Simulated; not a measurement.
# Single-point calculation, with input and output: Si₂H₂OF₂ (charge +1)

Si₂H₂OF₂, charge +1, multiplicity 2, computed with HF/3-21G, UHF.

The geometry was optimised with HF/3-21G.

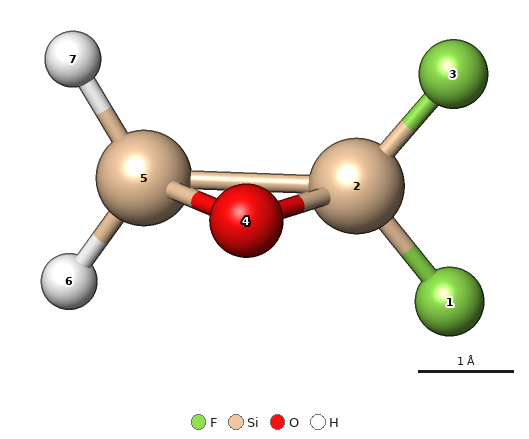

The input geometry (ball-and-stick view, seen at a tilt; atoms are numbered from 1 in the order of the input). Bond lengths as drawn: F–Si 1.61 Å, H–Si 1.47 Å, O–Si 1.68 to 1.74 Å and Si–Si 2.24 Å.

Summary:

| quantity | value |
| --- | --- |
| outcome | converged |
| total energy | −847.995873 hartree |
| basis functions | 57 |
| ⟨S²⟩ | 0.769 |
| SCF solution under orbital rotations | stable |
| hardware | 1 thread of Arm Neoverse V1, 112 GiB of memory available, shared host |
| wall time | 1.9 s |
| peak memory | 0.12 GiB |

Input file:
```yaml
crystal:
  periodic: [false, false, false]
  atoms:
    - {symbol: F, position_ang: [0.421824, -1.651421, 1.715558]}
    - {symbol: Si, position_ang: [0.034331, -1.028659, 0.281845]}
    - {symbol: F, position_ang: [-0.201068, -2.332038, -0.634292]}
    - {symbol: O, position_ang: [1.128847, 0.082894, -0.330239]}
    - {symbol: Si, position_ang: [-0.266286, 1.127081, -0.262865]}
    - {symbol: H, position_ang: [-0.223656, 2.199703, 0.740614]}
    - {symbol: H, position_ang: [-0.832492, 1.534440, -1.556222]}
basis:
  gaussian: {orbitals: 3-21G.json}
total_charge: 1
magnetization: {spin_polarized: true, initial_magnetization: 1}
hamiltonian: {xc: hf}
```

Launch command:
```bash
dft run input.yaml --threads 1 --pin off --max-ram 3480MiB --events-out events.jsonl --progress --plain --runs-dir runs
```

What the program printed:
```
Functional definition: HF
  name "HF"
  exchange = exact_x
  correlation = 0
587 factors; integrals over basis functions are off by at most 2.7e-4 eV
mean field evaluation 1: about -23066.8335 eV, gradient 4.5e1 eV
mean field evaluation 2: about -23066.9697 eV, gradient 4.6e1 eV
mean field evaluation 4: about -23074.8443 eV, gradient 3.7e0 eV
mean field evaluation 8: about -23075.1108 eV, gradient 7.1e-1 eV
mean field evaluation 16: about -23071.8231 eV, gradient 1.4e1 eV
mean field evaluation 32: about -23073.9201 eV, gradient 5.0e-1 eV
mean field evaluation 64: about -23073.9763 eV, gradient 8.2e-1 eV
mean field -23075.14323795 eV, -847.9958731009 hartree, gradient 8.5e-5 eV, S^2 0.769256; 2 other end points of the search recorded, 0 dependent functions left out
reference -23075.14323795 eV, -847.9958731009 hartree; 28, 27 occupied and 29, 30 virtual orbitals, 587 factors
Total energy: -23075.14323795 eV, -847.9958731009 hartree
```
